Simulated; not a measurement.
**Single-point calculation of HfN$_{4}$H$_{8}$ (charge −1)**

- system: HfN$_{4}$H$_{8}$, charge −1, multiplicity 2
- method: B3LYP/def2-SVP, UKS, core potentials def2-SVP

The geometry was optimised with wB97X-V/def2-SVP.

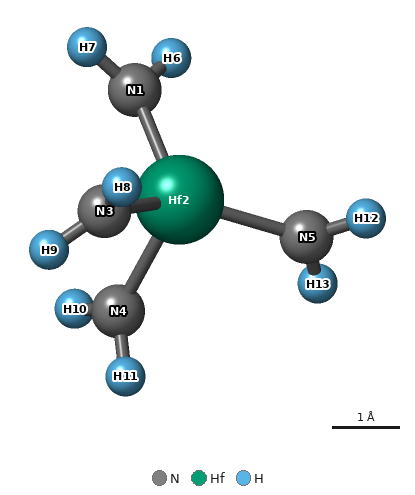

Figure 1. The structure (ball-and-stick view, seen at a tilt; atoms are numbered from 1 in the order of the input). Sticks mark near contacts.

Input:
```yaml
crystal:
  periodic: [false, false, false]
  atoms:
    - {symbol: "N", position_ang: [-1.955644, 0.548962, -0.533733]}
    - {symbol: Hf, position_ang: [-0.148340, -0.001962, 0.331247]}
    - {symbol: "N", position_ang: [-0.155017, -2.082561, 0.680466]}
    - {symbol: "N", position_ang: [1.229592, -0.156425, -1.251472]}
    - {symbol: "N", position_ang: [0.800363, 1.708297, 1.123011]}
    - {symbol: H, position_ang: [-2.330639, 1.496722, -0.519056]}
    - {symbol: H, position_ang: [-2.729529, -0.094932, -0.693654]}
    - {symbol: H, position_ang: [-0.401116, -2.546625, 1.550871]}
    - {symbol: H, position_ang: [0.224179, -2.776267, 0.034977]}
    - {symbol: H, position_ang: [1.005580, -0.003834, -2.233562]}
    - {symbol: H, position_ang: [2.220564, -0.397290, -1.191549]}
    - {symbol: H, position_ang: [0.754424, 2.034479, 2.084709]}
    - {symbol: H, position_ang: [1.485553, 2.271436, 0.617755]}
basis:
  gaussian:
    orbitals: def2-SVP
total_charge: -1
magnetization:
  spin_polarized: true
  initial_magnetization: 1
hamiltonian:
  xc: {name: B3LYP}
```

Run on 8 threads of Arm Neoverse V1, 24 GiB of memory available, shared host.

Run as:
```bash
dft run molecule.yaml --threads 8 --pin off --max-ram 17400MiB --events-out events.jsonl --progress --plain --runs-dir runs
```

What the program printed:
```
Functional definition: B3LYP
  name "B3LYP"
  parameter a0 = 0.2
  parameter ax = 0.72
  parameter ac = 0.81
  exchange = (1 - a0 - ax)*slater_x + ax*b88_x + a0*exact_x
  correlation = (1 - ac)*vwn_rpa_c + ac*lyp_c
1491 factors; their error is unknown
mean field evaluation 1: about -7379.2816 eV, gradient 6.3e1 eV
mean field evaluation 2: about -7324.0563 eV, gradient 1.2e2 eV
mean field evaluation 4: about -7395.7898 eV, gradient 7.2e0 eV
mean field evaluation 8: about -7396.0922 eV, gradient 2.2e-1 eV
mean field evaluation 16: about -7396.1279 eV, gradient 7.3e-4 eV
mean field -7396.12792518 eV, -271.8026879747 hartree, gradient 6.3e-5 eV, S^2 0.750975; 0 other end points of the search recorded, 0 dependent functions left out
reference -7396.12828866 eV, -271.8027013325 hartree; 25, 24 occupied and 103, 104 virtual orbitals, 1491 factors
Total energy: -7396.12828866 eV, -271.8027013325 hartree
```

Key numbers:

- outcome: converged
- total energy: −271.802701 hartree
- basis functions: 128
- ⟨S²⟩: 0.751
- SCF solution under orbital rotations: stable
- wall time: 1.9 s (CPU time 13 s)
- peak memory: 0.42 GiB
